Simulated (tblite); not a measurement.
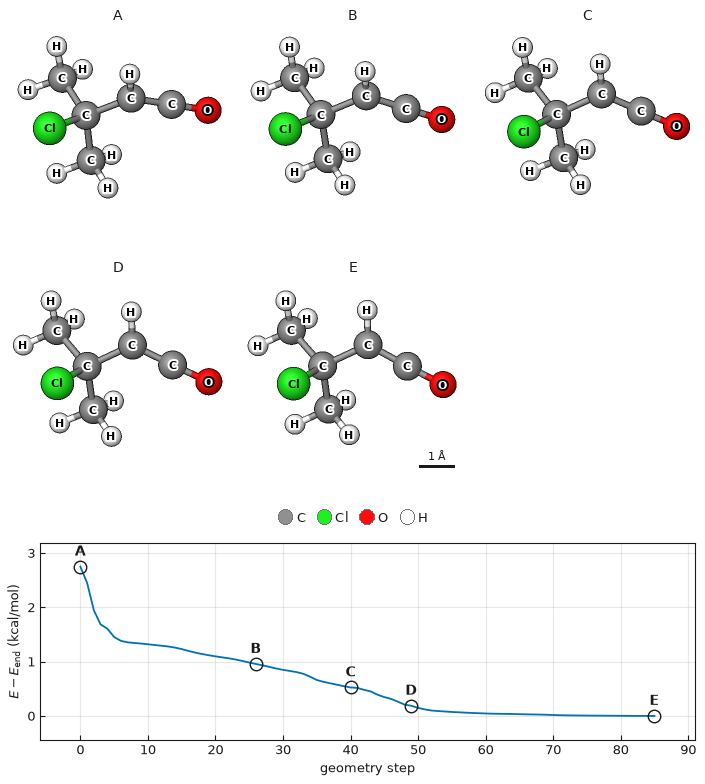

Frames of a relaxation of C$_{5}$H$_{7}$ClO, marked on the history of the run. A ball-and-stick model, seen at a tilt.

All numbers below come from tblite, GFN2-xTB geometry optimisation, gas phase. 

**What happens along the run?**

After 85 geometry steps the energy has fallen by 2.75 kcal/mol. The largest move after the best rigid fit is that of the O atom, 0.95 Å. Largest moves by element: O 0.95 Å, H 0.82 Å, C 0.39 Å, Cl 0.28 Å. Some distances before and after: C–Cl 1.806 → 1.835 Å, C–C 1.546 → 1.521 Å, C–H 1.109 → 1.087 Å, C–O 1.178 → 1.161 Å. Among the angles between lasting bonds that change: C–C–H 111.8° → 109.5°, C–C–O 179.8° → 177.5°. Groups turn about C–C by about 40°. From step 0 to 26: the O atom moves most (0.28 Å), energy −1.79 kcal/mol. From step 26 to 40: an H atom moves most (0.31 Å), energy −0.43 kcal/mol. From step 40 to 49: the O atom moves most (0.31 Å), energy −0.34 kcal/mol. From step 49 to 85: the O atom moves most (0.18 Å), energy −0.19 kcal/mol.

```tsv
step	E − E(0), kcal/mol
0	0.00
1	-0.30
2	-0.81
3	-1.07
4	-1.14
5	-1.30
6	-1.37
7	-1.39
8	-1.41
9	-1.42
10	-1.43
14	-1.49
18	-1.61
22	-1.69
26	-1.79
30	-1.90
34	-2.03
38	-2.17
42	-2.27
46	-2.44
49	-2.56
53	-2.66
57	-2.69
61	-2.71
65	-2.72
69	-2.73
73	-2.74
77	-2.74
81	-2.75
85	-2.75
```

Cost: the GFN2-xTB geometry optimisation behind this (14 atoms in its input) took 0.48 s of wall time on one thread of Arm Neoverse V1, with a peak memory of 0.18 GiB. The host was shared, so the time is rough.
